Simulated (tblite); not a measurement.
# C₂H₄F₃GeNO: geometry relaxation

C₂H₄F₃GeNO, SMILES N[C](=O)[GeH2][C](F)(F)F, computed with GFN2-xTB geometry optimisation, gas phase (tblite 0.8.0).

It belongs to a series of runs on one base structure; here: H on Ge replaced by CONH2.

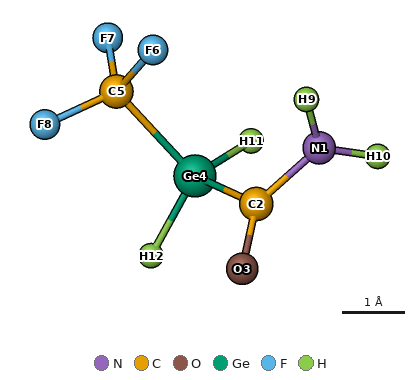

**Figure 1.** The structure as given in the input (ball-and-stick view, seen at a tilt; atoms are numbered from 1 in the order of the input). Sticks mark near contacts. Bond lengths as drawn: C–F 1.36 to 1.38 Å, C–Ge 1.93 to 1.96 Å, C–N 1.42 Å, C–O 1.27 Å, Ge–H 1.54 to 1.55 Å and H–N 1.05 Å.

**Input**
```
{"job": {"kind": "relax", "xc": "GFN2-xTB", "basis": "xTB"}, "charge": 0, "multiplicity": 1}
N      1.908400     0.744200    -0.141000
C      1.251700    -0.409700     0.366100
O      1.753900    -1.085600     1.312600
Ge    -0.421300    -0.880300    -0.472100
C     -1.729900     0.355900     0.303700
F     -1.049700     1.511900     0.616100
F     -2.627700     0.642000    -0.688700
F     -2.272500    -0.118800     1.458800
H      1.727200     1.690200     0.278000
H      2.554900     0.608900    -0.952200
H     -0.372400    -0.701700    -2.005600
H     -0.721200    -2.357900    -0.101700
```

The first line tells a small driver script what to run in tblite; the rest is the geometry in Å.

Run on 1 CPU thread, shared host.

Command:
```bash
OMP_NUM_THREADS=1 python <driver script> task.json out
```

**The program's output**
```
step      E/eV     max force
  0    -799.12644    4.787
  1    -799.42155    5.037
  2    -799.63231    0.845
  3    -799.69537    0.687
  4    -799.75459    0.699
  5    -799.78855    0.588
  6    -799.83990    0.726
  7    -799.89291    1.038
  8    -799.95191    1.010
  9    -800.04212    0.855
 10    -800.07579    0.589
 11    -800.11919    0.825
 12    -800.14144    0.743
 13    -800.16383    0.420
 14    -800.17855    0.368
 15    -800.19010    0.523
 16    -800.21283    0.689
 17    -800.23763    0.591
 18    -800.26933    0.655
 19    -800.30357    0.963
 20    -800.35438    1.533
 21    -800.44449    1.806
 22    -800.51924    1.016
 23    -800.41975    2.742
 24    -800.58521    0.987
 25    -800.60101    0.721
 26    -800.62715    0.507
 27    -800.64801    0.730
 28    -800.66698    0.551
 29    -800.68266    0.354
 30    -800.68848    0.333
 31    -800.69175    0.234
 32    -800.69447    0.140
 33    -800.69899    0.136
 34    -800.70248    0.186
 35    -800.70519    0.124
 36    -800.70677    0.122
 37    -800.70894    0.167
 38    -800.71171    0.172
 39    -800.71440    0.150
 40    -800.71605    0.100
 41    -800.71721    0.087
 42    -800.71863    0.134
 43    -800.72068    0.157
 44    -800.72304    0.138
 45    -800.72501    0.118
 46    -800.72662    0.137
 47    -800.72838    0.155
 48    -800.73012    0.139
 49    -800.73149    0.144
 50    -800.73264    0.119
 51    -800.73393    0.122
 52    -800.73591    0.137
 53    -800.73754    0.126
 54    -800.73919    0.124
 55    -800.74058    0.150
 56    -800.74191    0.130
 57    -800.74348    0.120
 58    -800.74415    0.066
 59    -800.74459    0.097
 60    -800.74488    0.051
 61    -800.74512    0.045
 62    -800.74532    0.048
 63    -800.74546    0.038
 64    -800.74569    0.043
 65    -800.74604    0.054
 66    -800.74660    0.070
 67    -800.74711    0.057
 68    -800.74740    0.038
 69    -800.74751    0.034
 70    -800.74761    0.031
 71    -800.74779    0.041
 72    -800.74808    0.066
 73    -800.74849    0.072
 74    -800.74887    0.064
 75    -800.74912    0.040
 76    -800.74933    0.053
 77    -800.74956    0.053
 78    -800.75003    0.075
 79    -800.75058    0.093
 80    -800.75125    0.090
 81    -800.75219    0.110
 82    -800.75376    0.134
 83    -800.75566    0.175
 84    -800.75778    0.166
 85    -800.75926    0.173
 86    -800.76074    0.160
 87    -800.76248    0.157
 88    -800.76554    0.261
 89    -800.76976    0.133
 90    -800.76624    0.517
 91    -800.77210    0.264
 92    -800.77020    0.648
 93    -800.77436    0.099
 94    -800.77412    0.319
 95    -800.77561    0.058
 96    -800.77610    0.060
 97    -800.77699    0.090
 98    -800.77739    0.048
 99    -800.77786    0.058
100    -800.77821    0.110
101    -800.77856    0.148
102    -800.77891    0.086
103    -800.77931    0.080
104    -800.77952    0.037
105    -800.77967    0.030
106    -800.77973    0.030
107    -800.77977    0.017
108    -800.77982    0.019
109    -800.77986    0.018
110    -800.77989    0.018
111    -800.77993    0.023
112    -800.77999    0.024
113    -800.78005    0.026
114    -800.78009    0.018
115    -800.78011    0.013
116    -800.78013    0.015
117    -800.78017    0.014
118    -800.78021    0.017
119    -800.78025    0.015
120    -800.78027    0.015
121    -800.78029    0.015
122    -800.78031    0.015
123    -800.78033    0.015
124    -800.78038    0.017
125    -800.78045    0.017
126    -800.78050    0.015
127    -800.78054    0.019
128    -800.78057    0.018
129    -800.78061    0.014
130    -800.78064    0.016
131    -800.78066    0.021
132    -800.78069    0.024
133    -800.78073    0.036
134    -800.78078    0.026
135    -800.78086    0.050
136    -800.78097    0.034
137    -800.78112    0.047
138    -800.78118    0.024
139    -800.78123    0.039
140    -800.78126    0.009
```

**Trajectory as extended XYZ (Å, eV, eV/Å), 9 of the 141 frames kept, from step=0 to step=140**
```
12
Properties=species:S:1:pos:R:3:forces:R:3 step=0 energy=-799.12644
N     1.9084    0.7442   -0.1410   -0.0810   0.4970  -0.3800
C     1.2517   -0.4097    0.3661    3.3740  -1.1010   3.2130
O     1.7539   -1.0856    1.3126   -1.9030   2.3210  -3.1870
Ge   -0.4213   -0.8803   -0.4721    0.2220  -1.9520  -0.8400
C    -1.7299    0.3559    0.3037    0.3180   0.3000  -0.0030
F    -1.0497    1.5119    0.6161   -0.9870  -0.4980  -0.1370
F    -2.6277    0.6420   -0.6887   -0.0070   0.1710   1.4710
F    -2.2725   -0.1188    1.4588   -0.1850   0.7950  -1.1970
H     1.7272    1.6902    0.2780    0.5820  -1.6840  -0.7000
H     2.5549    0.6089   -0.9522   -0.9930   0.4520   1.3840
H    -0.3724   -0.7017   -2.0056   -0.1600   0.0950   0.5520
H    -0.7212   -2.3579   -0.1017   -0.1810   0.6050  -0.1790
12
Properties=species:S:1:pos:R:3:forces:R:3 step=18 energy=-800.26933
N     1.7443    0.8581   -0.2166    0.1690  -0.3400   0.1220
C     1.3209   -0.3350    0.3493    0.2170  -0.1760   0.3090
O     1.7238   -0.7653    1.3941   -0.1800   0.0420   0.1960
Ge   -0.3440   -1.0081   -0.5147   -0.0900   0.0910   0.0320
C    -1.6490    0.3198    0.2697    0.0340  -0.2340  -0.1460
F    -1.0708    1.4895    0.6009   -0.2430  -0.0900  -0.0420
F    -2.6275    0.5826   -0.6211    0.0270   0.2000   0.0960
F    -2.2673   -0.1482    1.3688    0.0900   0.1000  -0.0130
H     2.1749    1.4304    0.5177    0.2980  -0.0980  -0.5240
H     2.3480    0.6636   -1.0184   -0.3690   0.5010   0.2030
H    -0.4082   -0.7490   -1.9768   -0.0460   0.0720  -0.2950
H    -0.9439   -2.3391   -0.1789    0.0950  -0.0680   0.0620
12
Properties=species:S:1:pos:R:3:forces:R:3 step=35 energy=-800.70519
N     1.9998    0.6680   -0.1367    0.0000   0.0090  -0.0310
C     1.3080   -0.2912    0.4905    0.0070   0.0640   0.0860
O     1.5021   -0.6731    1.6122    0.0600  -0.0750  -0.0170
Ge   -0.3055   -0.9687   -0.5389    0.0310  -0.0410  -0.0020
C    -1.6788    0.2892    0.2118   -0.0230   0.0100   0.0040
F    -1.1131    1.4722    0.5438   -0.0180   0.0250   0.0280
F    -2.6890    0.5941   -0.6214   -0.0450  -0.0580  -0.0120
F    -2.2277   -0.2088    1.3289   -0.0750   0.0800   0.0270
H     2.6994    1.2107    0.3515   -0.0100  -0.0990   0.0430
H     1.7098    0.9784   -1.0476    0.0120   0.0740  -0.0990
H    -0.3785   -0.7422   -2.0321    0.0330   0.0190  -0.0500
H    -0.8254   -2.3293   -0.1881    0.0280  -0.0080   0.0220
12
Properties=species:S:1:pos:R:3:forces:R:3 step=52 energy=-800.73591
N     2.0325    0.6671   -0.1340    0.0650  -0.0380   0.0690
C     1.3440   -0.3012    0.4862    0.0770  -0.0430   0.1050
O     1.6471   -0.7912    1.5436   -0.0140   0.0170  -0.1280
Ge   -0.3265   -0.9267   -0.4801    0.0490  -0.0680   0.0280
C    -1.7708    0.2998    0.2077   -0.0080   0.0300  -0.0020
F    -1.2475    1.5213    0.4609    0.0070   0.0510  -0.0190
F    -2.7651    0.5025   -0.6741   -0.0160  -0.0380   0.0010
F    -2.3376   -0.1135    1.3464   -0.0260  -0.0370   0.0100
H     2.8513    1.0641    0.3067   -0.0480  -0.0120   0.0470
H     1.6818    1.1105   -0.9642   -0.0610   0.0220  -0.0990
H    -0.3628   -0.7004   -1.9760   -0.0100   0.0080  -0.0200
H    -0.7452   -2.3330   -0.1492   -0.0150   0.1050   0.0080
12
Properties=species:S:1:pos:R:3:forces:R:3 step=70 energy=-800.74761
N     2.0556    0.6698   -0.1122   -0.0080  -0.0030   0.0070
C     1.4034   -0.3447    0.4712    0.0050   0.0010   0.0190
O     1.7725   -0.9245    1.4578    0.0010  -0.0030  -0.0180
Ge   -0.3205   -0.8892   -0.4495    0.0140  -0.0070   0.0120
C    -1.8008    0.3260    0.1900   -0.0110  -0.0130  -0.0030
F    -1.3791    1.5950    0.3780    0.0250  -0.0080  -0.0160
F    -2.8055    0.3950   -0.7011   -0.0230   0.0050  -0.0020
F    -2.3414   -0.0766    1.3480    0.0080   0.0140   0.0140
H     2.8959    1.0323    0.3150    0.0090   0.0110   0.0150
H     1.6582    1.1680   -0.8918   -0.0080   0.0060  -0.0020
H    -0.3562   -0.6842   -1.9490   -0.0080  -0.0120  -0.0100
H    -0.7809   -2.2675   -0.0824   -0.0040   0.0070  -0.0150
12
Properties=species:S:1:pos:R:3:forces:R:3 step=88 energy=-800.76554
N     1.9501    0.7278    0.0091   -0.0560   0.0020  -0.0380
C     1.4110   -0.4268    0.4255    0.0710  -0.0910   0.2340
O     1.8802   -1.1337    1.2825   -0.0830   0.1270  -0.2090
Ge   -0.3303   -0.9507   -0.4844    0.0130  -0.0270  -0.0560
C    -1.7400    0.3623    0.1350   -0.0600   0.0380   0.0210
F    -1.2987    1.6389    0.0033    0.0060  -0.1250   0.0490
F    -2.8964    0.3019   -0.5450    0.0930  -0.0540   0.0370
F    -2.0438    0.1891    1.4332    0.0180   0.0840  -0.0970
H     2.7809    1.0795    0.4672   -0.0480  -0.0230  -0.0310
H     1.4747    1.3248   -0.6521    0.0300  -0.0590   0.0700
H    -0.3547   -0.7945   -1.9901   -0.0170   0.0230   0.0050
H    -0.8319   -2.3193   -0.1101    0.0320   0.1060   0.0160
12
Properties=species:S:1:pos:R:3:forces:R:3 step=105 energy=-800.77967
N     1.8642    0.7524    0.1290   -0.0180   0.0100  -0.0010
C     1.4311   -0.4892    0.3858    0.0190  -0.0120   0.0070
O     2.0079   -1.2918    1.0715   -0.0090   0.0200  -0.0180
Ge   -0.3295   -0.9765   -0.4993    0.0040   0.0030  -0.0070
C    -1.6948    0.3873    0.0952   -0.0050   0.0080  -0.0080
F    -1.3042    1.6231   -0.3070   -0.0040   0.0020   0.0130
F    -2.9184    0.1928   -0.4138    0.0020   0.0020   0.0000
F    -1.8337    0.4572    1.4290   -0.0020   0.0070  -0.0010
H     2.7114    1.0821    0.5702    0.0010  -0.0030  -0.0020
H     1.3077    1.4116   -0.3929    0.0030  -0.0260   0.0140
H    -0.3894   -0.8286   -2.0015    0.0020  -0.0130   0.0010
H    -0.8511   -2.3209   -0.0921    0.0050   0.0020   0.0000
12
Properties=species:S:1:pos:R:3:forces:R:3 step=122 energy=-800.78031
N     1.8390    0.7593    0.1684    0.0020  -0.0080   0.0060
C     1.4413   -0.5041    0.3689    0.0080   0.0010   0.0030
O     2.0526   -1.3273    0.9971   -0.0070   0.0050  -0.0120
Ge   -0.3300   -0.9813   -0.5016   -0.0040  -0.0030   0.0010
C    -1.6858    0.4011    0.0805    0.0030   0.0000  -0.0120
F    -1.3150    1.6255   -0.3708    0.0080   0.0020   0.0030
F    -2.9234    0.1852   -0.3819   -0.0010  -0.0030  -0.0050
F    -1.7822    0.5145    1.4158   -0.0030  -0.0030   0.0080
H     2.6946    1.0842    0.5967   -0.0030  -0.0020   0.0010
H     1.2588    1.4271   -0.3135   -0.0040   0.0080  -0.0050
H    -0.3886   -0.8670   -2.0064   -0.0030   0.0010   0.0050
H    -0.8601   -2.3179   -0.0793    0.0020   0.0020   0.0070
12
Properties=species:S:1:pos:R:3:forces:R:3 step=140 energy=-800.78126
N     1.8294    0.7733    0.1958   -0.0080   0.0010  -0.0020
C     1.4603   -0.5065    0.3326    0.0010  -0.0040   0.0000
O     2.1134   -1.3554    0.8798    0.0040  -0.0070   0.0030
Ge   -0.3350   -0.9844   -0.4856    0.0000  -0.0080   0.0010
C    -1.6902    0.4121    0.0655    0.0060  -0.0060   0.0020
F    -1.2919    1.6378   -0.3579    0.0000   0.0010   0.0060
F    -2.9146    0.2156   -0.4378   -0.0010   0.0030  -0.0020
F    -1.8268    0.5086    1.3991   -0.0030   0.0060  -0.0030
H     2.7015    1.0820    0.6020    0.0020   0.0050  -0.0010
H     1.2243    1.4602   -0.2246   -0.0030   0.0040  -0.0040
H    -0.4171   -0.9382   -1.9918    0.0010   0.0030   0.0020
H    -0.8521   -2.3059   -0.0033    0.0000   0.0040  -0.0030
```

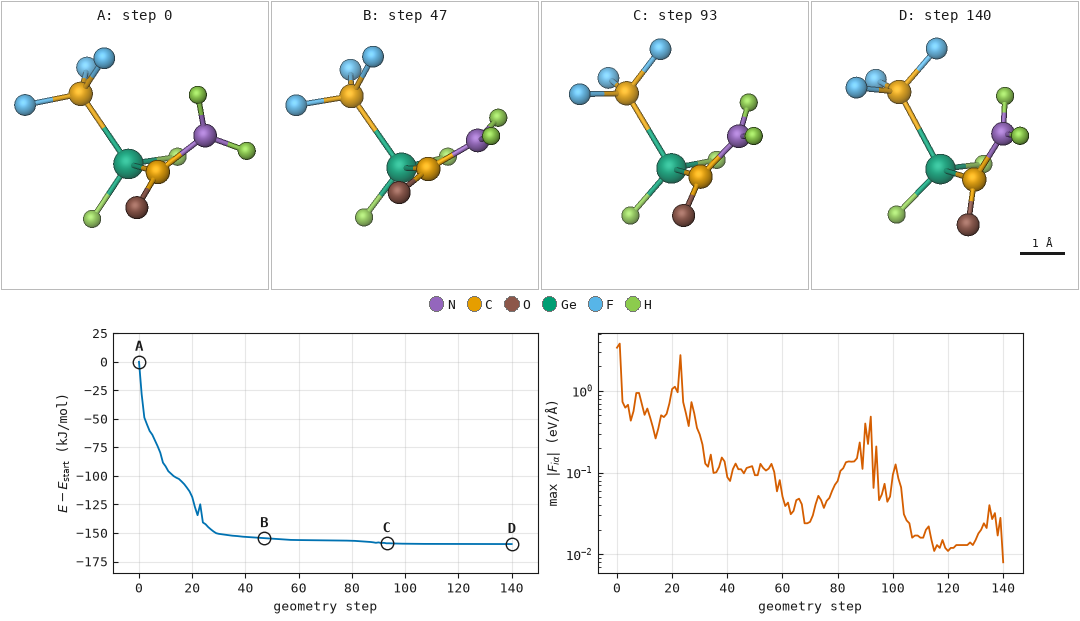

**Figure 2.** Frames of the relaxation (ball-and-stick view, seen at a tilt) above the curves, on which the letters mark them (steps are counted from 0).

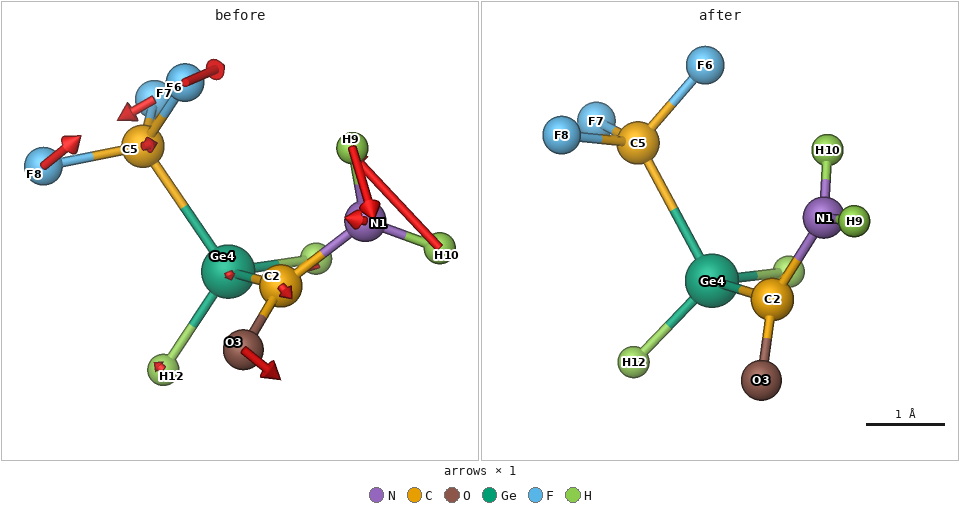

**Figure 3.** Before (left) and after (right) the relaxation, at one scale (ball-and-stick view, seen at a tilt). The red arrows give the displacements, at true length. H10 moves most after the best rigid fit: 1.74 Å. Largest moves by element: H 1.74 Å, F 0.98 Å, O 0.66 Å, N 0.35 Å, C 0.24 Å, Ge 0.13 Å. Distances before and after: C2–Ge4 1.930 → 2.030 Å, N1–C2 1.421 → 1.339 Å, C2–O3 1.267 → 1.203 Å, Ge4–C5 1.960 → 2.022 Å. Among the angles that change: F7–C5–F8 115.3° → 106.9°, Ge4–C5–F7 106.4° → 114.2°, C5–Ge4–H11 109.9° → 102.4°. Over 140 geometry steps the energy falls by 159.7 kJ/mol. The largest force component goes from 3.4 to 0.008 eV/Å. (Atoms are counted from 1 in the order of the input.)

**Key numbers**

| quantity | value |
| --- | --- |
| outcome | converged |
| total energy | −800.7813 eV |
| wall time | 1.3 s |
| peak memory | 0.18 GiB |

Hardware: one thread of Arm Neoverse N1. The machine was shared with other jobs.
